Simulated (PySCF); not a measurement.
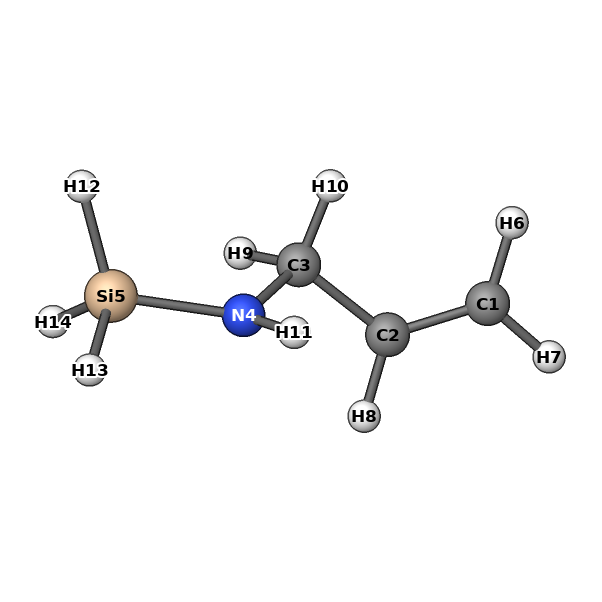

The questions are on isotropic NMR shieldings of the C atoms. The computed structure is the end point of a GFN2-xTB optimisation. No frequency run is at hand to confirm it as a minimum. Properties computed with GIAO PBE0/pcSseg-1 NMR shielding, non-relativistic, gas phase (PySCF 2.14.0).

List the isotropic NMR shieldings of the C atoms.

| atom | σ (ppm) |
| --- | --- |
| C1 | 66.5 |
| C2 | 36.4 |
| C3 | 133.3 |

The geometry is semi-empirical. Around Si such bond lengths and angles can be off by a tenth of an ångström or more and by several degrees, and values that hang on the shape move with them.

Timing: the PBE0/pcSseg-1 NMR shielding run behind this (14 atoms in its input) took 12 s of wall time on one thread (processor not recorded).
